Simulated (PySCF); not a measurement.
**C₄H₅BrO: runs on many settings**

Aim: see how C₄H₅BrO (`C=CO/C=C\Br`) answers to the choice of functional, basis, grid and SCF options.

The runs use PySCF 2.14.0, with density-fitted response routines of our own; the level of theory stands in each step. All values are computed, except where a source is named. Atoms count from 0, in the outputs and in this text.

## 1. The molecule as given

11 atoms, charge 0, multiplicity 1; geometry from: GFN2-xTB.

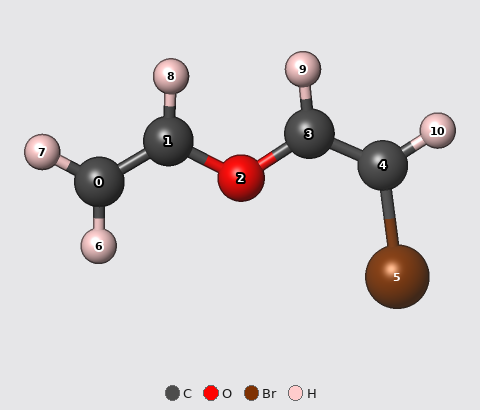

The starting geometry (carbon dark grey, oxygen red, bromine brown, hydrogen pink), atoms numbered.

## 2. NMR shieldings: PBE0/pcSseg-1

Job settings and geometry (Å):

```
{"job": {"kind": "nmr", "xc": "PBE0", "basis": "pcSseg-1"}, "charge": 0, "multiplicity": 1}
C     -2.336733     0.315939     0.146598
C     -1.079413     0.589721    -0.157367
O     -0.072476    -0.272466     0.144065
C      1.187307     0.057269    -0.187308
C      2.223435    -0.732646     0.073924
Br     2.012979    -2.396130     0.938428
H     -2.600867    -0.600085     0.642595
H     -3.123077     1.003841    -0.096266
H     -0.780625     1.506476    -0.657576
H      1.340704     1.010798    -0.686864
H      3.234190    -0.480045    -0.186191
```

Level: GIAO PBE0/pcSseg-1 NMR shielding, non-relativistic, gas phase.

On the command line:

```bash
$ OMP_NUM_THREADS=1 python probes_run.py task.json out
```

One launch serves the whole session: the jobs run in the order shown.

The program printed:

```text
coarse grid: 45592 points
cycle   1  E = -2803.8236995192  dE = -3.076e-01  |g| = 8.321e-01  |ddm| = 3.167e+00
cycle   2  E = -2803.7944676139  dE =  2.923e-02  |g| = 7.198e-01  |ddm| = 8.825e-01
cycle   3  E = -2803.8702657773  dE = -7.580e-02  |g| = 2.420e-01  |ddm| = 6.266e-01
cycle   4  E = -2803.8808301505  dE = -1.056e-02  |g| = 4.918e-02  |ddm| = 1.579e-01
cycle   5  E = -2803.8811180868  dE = -2.879e-04  |g| = 1.958e-02  |ddm| = 4.545e-02
cycle   6  E = -2803.8812079188  dE = -8.983e-05  |g| = 4.792e-03  |ddm| = 1.826e-02
cycle   7  E = -2803.8812131706  dE = -5.252e-06  |g| = 1.173e-03  |ddm| = 5.488e-03
final grid: 95976 points
cycle   8  E = -2803.8811906217  dE =  5.102e-07  |g| = 1.903e-03  |ddm| = 3.110e-03
cycle   9  E = -2803.8811887690  dE =  1.853e-06  |g| = 3.394e-03  |ddm| = 4.590e-03
cycle  10  E = -2803.8811914917  dE = -2.723e-06  |g| = 2.828e-04  |ddm| = 2.824e-03
cycle  11  E = -2803.8811915104  dE = -1.868e-08  |g| = 4.949e-05  |ddm| = 2.759e-04
cycle  12  E = -2803.8811915110  dE = -5.784e-10  |g| = 1.125e-05  |ddm| = 4.791e-05
converged SCF energy = -2803.8811915110

GIAO shielding tensors (ppm)
atom      isotropic    diamagn.    paramagn.     s11        s22        s33       span
  0 C       87.940     254.539    -166.599    -14.022    111.538    166.303    180.325
  1 C       30.233     253.152    -222.919    -70.463     72.105     89.057    159.519
  2 O      135.332     398.084    -262.752     56.530     85.972    263.493    206.963
  3 C       33.443     251.408    -217.965    -66.142     73.868     92.602    158.744
  4 C       81.604     253.878    -172.274      4.824    105.342    134.647    129.823
  5 Br    2223.521    3122.267    -898.746   1667.889   2203.061   2799.612   1131.723
  6 H       26.628      30.773      -4.145     24.437     24.688     30.758      6.321
  7 H       27.145      28.522      -1.377     25.279     26.099     30.056      4.777
  8 H       25.097      30.806      -5.710     22.809     24.347     28.133      5.324
  9 H       24.842      30.648      -5.806     22.698     23.849     27.977      5.279
 10 H       26.387      29.104      -2.717     21.143     25.982     32.037     10.894
```

Wall time 17 s (1 thread of Arm Neoverse V2, shared host).

Shifts follow as δ = σ(reference) − σ, with reference shieldings (ppm) from runs at the same level and on the same kind of geometry: 1H TMS 31.72, 13C TMS 186.9, 17O H2O 336.1, 79Br HBr 2622. The references are single molecules in the gas phase, so shifts against H2O, NH3, PH3, H3PO4 or CFCl3 are not on the usual liquid scales and can be off by tens of ppm.

| atoms | environment | σ (ppm) | δ (ppm) | δ scaled to CDCl3 |
| --- | --- | --- | --- | --- |
| C1 | alkene carbon bearing oxygen | 30.2 | 156.7 | 151.0 |
| C3 | alkene carbon bearing oxygen | 33.4 | 153.5 | 147.9 |
| C4 | β carbon of an enol-ether or enamine type C=C | 81.6 | 105.3 | 86.0 |
| C0 | β carbon of an enol-ether or enamine type C=C | 87.9 | 99.0 | 94.7 |
| H9 | hydrogen on an alkene carbon bearing oxygen | 24.84 | 6.88 | 6.59 |
| H8 | hydrogen on an alkene carbon bearing oxygen | 25.10 | 6.62 | 6.35 |
| H10 | hydrogen on a β carbon of an enol-ether or enamine type C=C | 26.39 | 5.33 | 5.13 |
| H6 | hydrogen on a β carbon of an enol-ether or enamine type C=C | 26.63 | 5.09 | 4.90 |
| H7 | hydrogen on a β carbon of an enol-ether or enamine type C=C | 27.14 | 4.57 | 4.42 |
| O2 | ether oxygen | 135.3 | 200.7 | – |
| Br5 | bromine bonded to C | 2224 | 399 | – |

The scaled column applies a straight-line fit of computed shieldings to shifts measured in CDCl3, with any fitted terms for Cl, Br or S neighbours (root-mean-square error 0.16 ppm for H, 1.9 ppm for C).

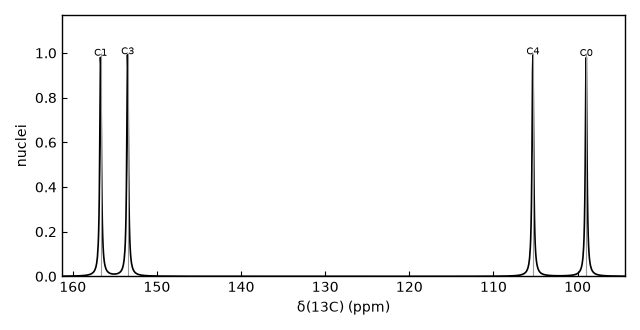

13C lines at the computed shifts, without couplings. Lines are broadened to a width of 0.23 ppm (Lorentzian).

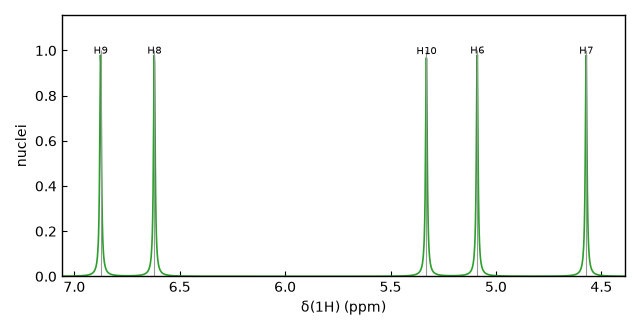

1H lines at the computed shifts, without couplings. Lines are broadened to a width of 0.01 ppm (Lorentzian).

The run also stored atomic charges by several schemes (e):

| atoms | Mulliken | IAO | Hirshfeld | ESP fit |
| --- | --- | --- | --- | --- |
| C0 | -0.19 | -0.37 | -0.13 | -0.56 |
| C1 | 0.04 | 0.06 | 0.03 | 0.04 |
| O2 | -0.39 | -0.27 | -0.07 | -0.12 |
| C3 | 0.21 | 0.05 | 0.02 | 0.23 |
| C4 | -0.22 | -0.29 | -0.09 | -0.56 |
| Br5 | -0.08 | 0.02 | -0.03 | 0.01 |

IAO charges:

| atom | value (e) |
| --- | --- |
| C0 | -0.37 |
| C1 | 0.06 |
| O2 | -0.27 |
| C3 | 0.05 |
| C4 | -0.29 |
| Br5 | 0.02 |
| H6 | 0.17 |
| H7 | 0.17 |
| H8 | 0.14 |
| H9 | 0.15 |
| H10 | 0.18 |

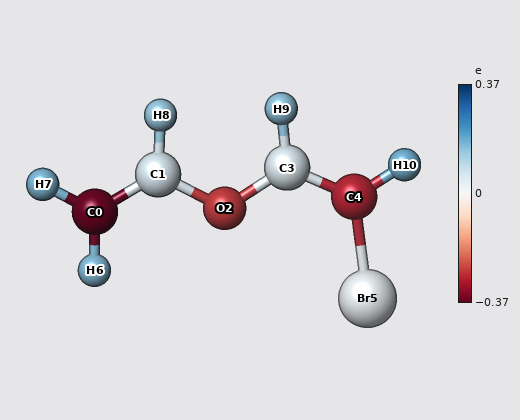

IAO charges, as colours on the atoms.

Mayer bond orders: C0–C1 1.95, C1–O2 0.96, O2–C3 1.02, C3–C4 1.75, C4–Br5 1.09.

Orbitals, density, ELF and potential are computed afterwards from the orbital file.

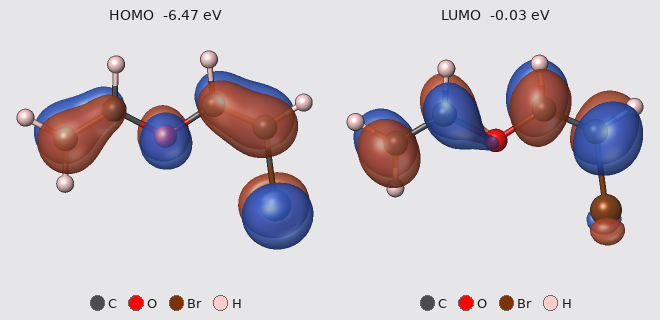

PBE0/pcSseg-1 orbitals near the gap, drawn at the value that encloses 70 % of each; the two colours are the two signs.

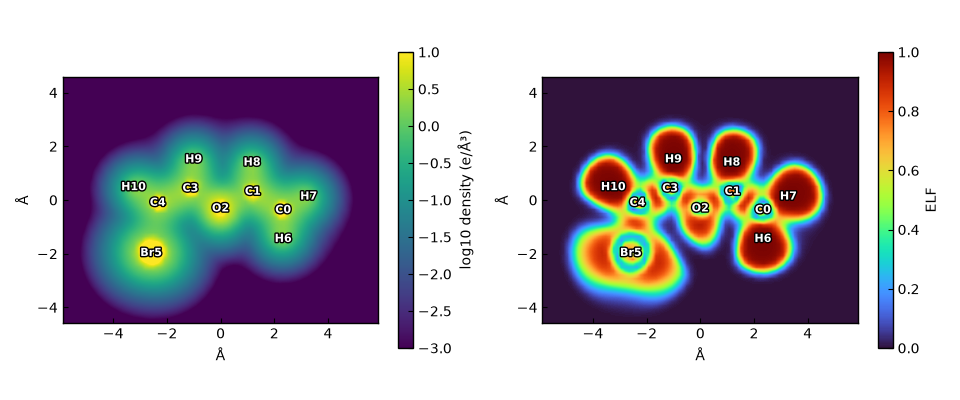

Density (left) and ELF (right) in a plane through or near 11 of the atoms.

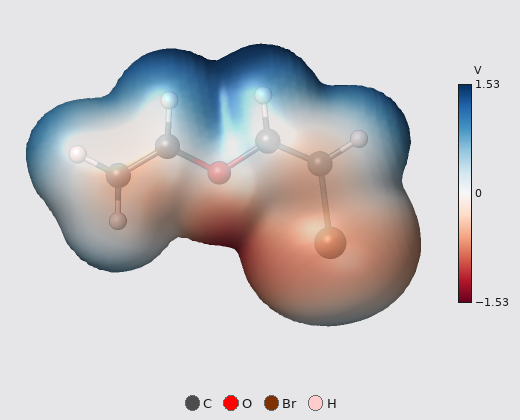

Electrostatic potential on the surface of density 0.002 e/bohr³; red is low, blue high. It runs from -1.10 V near O2 to 1.53 V near H9.

## 3. Ultraviolet spectrum: PBE0/def2-SVPD

Settings changed since step 2:

```diff
@@ -1,2 +1,2 @@
-{"job": {"kind": "nmr", "xc": "PBE0", "basis": "pcSseg-1"}, "charge": 0, "multiplicity": 1}
+{"job": {"kind": "uv", "xc": "PBE0", "basis": "def2-SVPD", "nstates": 6, "ntriplets": 2}, "charge": 0, "multiplicity": 1}
 C     -2.336733     0.315939     0.146598
```

With the program's defaults for keys left out, this is: TDDFT PBE0/def2-SVPD, vertical, gas phase, core orbitals frozen in the response.

The program printed:

```text
coarse grid: 45592 points
cycle   1  E = -2803.6708908737  dE = -2.150e-01  |g| = 4.728e-01  |ddm| = 6.243e+00
cycle   2  E = -2803.6369470122  dE =  3.394e-02  |g| = 6.219e-01  |ddm| = 1.655e+00
cycle   3  E = -2803.7170964184  dE = -8.015e-02  |g| = 8.331e-02  |ddm| = 7.350e-01
cycle   4  E = -2803.7182821286  dE = -1.186e-03  |g| = 2.996e-02  |ddm| = 1.512e-01
cycle   5  E = -2803.7184497471  dE = -1.676e-04  |g| = 1.467e-02  |ddm| = 7.257e-02
cycle   6  E = -2803.7185020961  dE = -5.235e-05  |g| = 3.300e-03  |ddm| = 2.337e-02
cycle   7  E = -2803.7185050509  dE = -2.955e-06  |g| = 7.325e-04  |ddm| = 7.041e-03
final grid: 95976 points
cycle   8  E = -2803.7184812033  dE =  1.940e-07  |g| = 1.197e-03  |ddm| = 6.615e-03
cycle   9  E = -2803.7184804594  dE =  7.439e-07  |g| = 2.104e-03  |ddm| = 4.630e-03
cycle  10  E = -2803.7184815651  dE = -1.106e-06  |g| = 1.455e-04  |ddm| = 2.856e-03
cycle  11  E = -2803.7184815701  dE = -5.049e-09  |g| = 2.947e-05  |ddm| = 2.656e-04
cycle  12  E = -2803.7184815704  dE = -2.292e-10  |g| = 5.020e-06  |ddm| = 6.497e-05
converged SCF energy = -2803.7184815704

Static polarisability (au): isotropic 80.116, principal 52.032 76.508 111.809

Singlet excitations
state   eV       nm        f      main configurations
  1   5.1972    238.6   0.00001   H->L+1 0.95
  2   5.7852    214.3   0.48810   H->L 0.95
  3   6.1303    202.2   0.01162   H->L+3 0.97
  4   6.1325    202.2   0.04374   H->L+2 0.89
  5   6.6031    187.8   0.00539   H-2->L+1 0.97
  6   6.6866    185.4   0.00422   H-2->L 0.70, H->L+4 0.14, H-2->L+2 0.09

Triplet excitations (Tamm-Dancoff, eV): 3.8845 4.2495
```

Run time: 22 s. Hardware: 1 thread of Arm Neoverse V2, shared host.

Frontier orbitals and where they lie:

| orbital | eV | atoms |
| --- | --- | --- |
| HOMO−3 | -9.60 | Br5 40 %, C4 26 %, C3 12 % |
| HOMO−2 | -8.17 | Br5 84 %, C4 10 % |
| HOMO−1 | -7.98 | Br5 30 %, C0 22 %, C1 21 % |
| HOMO | -6.55 | C4 21 %, Br5 19 %, O2 18 % |
| LUMO | -0.13 | C4 24 %, C3 23 %, C0 14 % |
| LUMO+1 | 0.02 | Br5 58 %, C4 22 %, C3 7 % |
| LUMO+2 | 0.35 | C1 25 %, C0 19 %, O2 15 % |

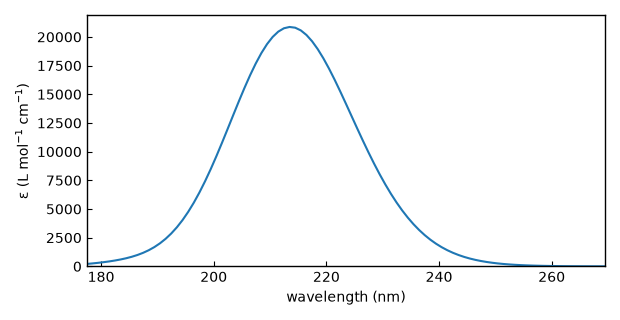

Absorption spectrum: each of the 6 states is a Gaussian band of 0.4 eV half-width at 1/e. Beyond the last state computed it falls off for lack of states.

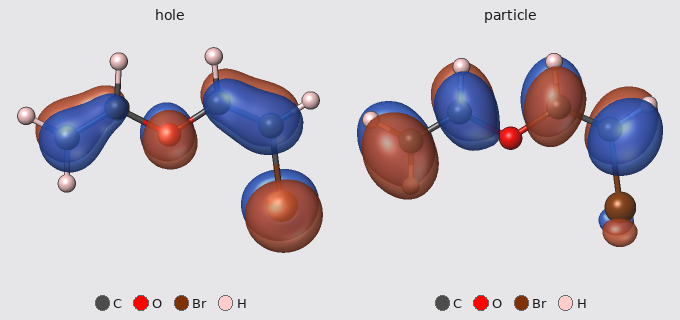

Leading natural transition orbitals of singlet state 2: the electron leaves the hole (left) for the particle orbital (right).

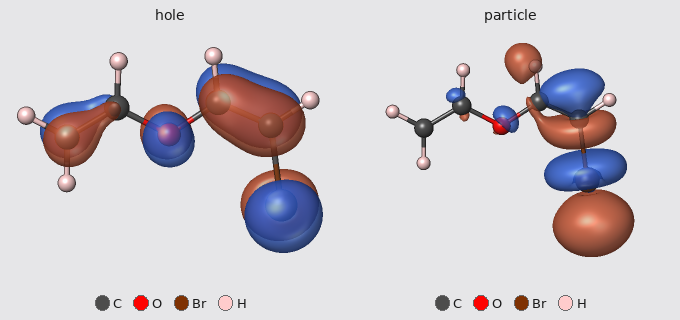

Leading natural transition orbitals of singlet state 1: the electron leaves the hole (left) for the particle orbital (right).

Further results of this job:

| property | computed |
| --- | --- |
| dipole moment (D) | 2.65 |
| polarisability (Å³) | 11.87 |
| HOMO–LUMO gap (eV) | 6.42 |
| −ε(HOMO) (eV) | 6.55 |

(Part 1 of 2 ends here.)
